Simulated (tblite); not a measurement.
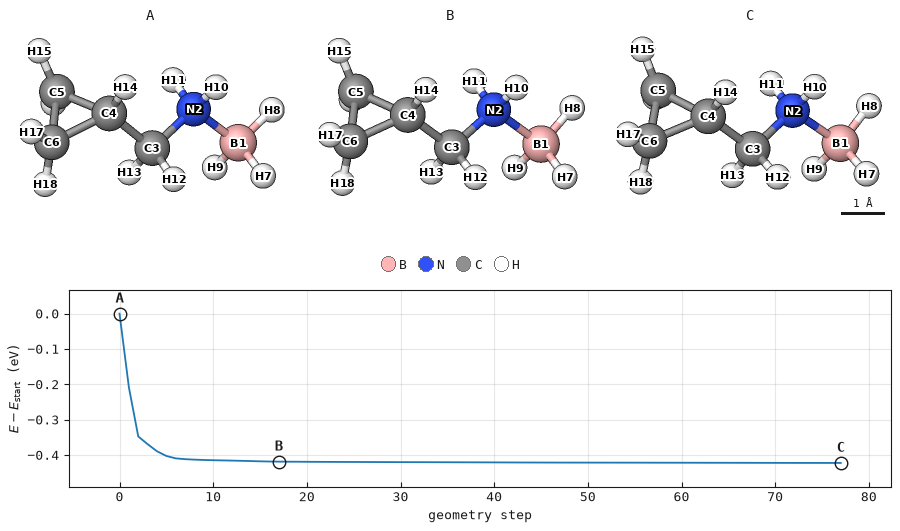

Frames of a relaxation of C₄H₁₂BN, marked on the history of the run. Style: ball-and-stick. Shown at a tilt.

These are results of tblite 0.8.0, GFN2-xTB geometry optimisation, gas phase, not measurements. 

### What happens along the run?

After 77 geometry steps the energy has fallen by 0.422 eV. The largest moves after the best rigid fit, 0.15 Å, are those of H atoms. By element the largest moves are H 0.15 Å, C 0.09 Å, B 0.08 Å, N 0.05 Å. Some distances before and after: B–N 1.557 → 1.645 Å, H–N 1.057 → 1.016 Å, C–H 1.119 → 1.079 Å, C–C 1.548 → 1.510 Å. Among the angles between lasting bonds that change: H–C–H 122.8° → 113.7°, H–C–H 121.9° → 113.6°, C–C–H 119.6° → 114.0°. The run took 0.6 s on 1 thread of Arm Neoverse N1, with other jobs on the host. From step 0 to 17: an H atom moves most (0.11 Å), energy −0.419 eV. From step 17 to 77: an H atom moves most (0.12 Å), energy −0.004 eV.

| step | E − E(0), eV |
| --- | --- |
| 0 | 0.0000 |
| 1 | -0.2084 |
| 2 | -0.3474 |
| 3 | -0.3693 |
| 4 | -0.3893 |
| 5 | -0.4026 |
| 6 | -0.4094 |
| 7 | -0.4117 |
| 8 | -0.4130 |
| 9 | -0.4139 |
| 10 | -0.4146 |
| 14 | -0.4170 |
| 17 | -0.4186 |
| 21 | -0.4192 |
| 24 | -0.4195 |
| 28 | -0.4199 |
| 31 | -0.4201 |
| 35 | -0.4204 |
| 38 | -0.4206 |
| 42 | -0.4210 |
| 45 | -0.4212 |
| 49 | -0.4214 |
| 52 | -0.4214 |
| 56 | -0.4216 |
| 59 | -0.4217 |
| 63 | -0.4218 |
| 66 | -0.4219 |
| 70 | -0.4221 |
| 73 | -0.4223 |
| 77 | -0.4223 |
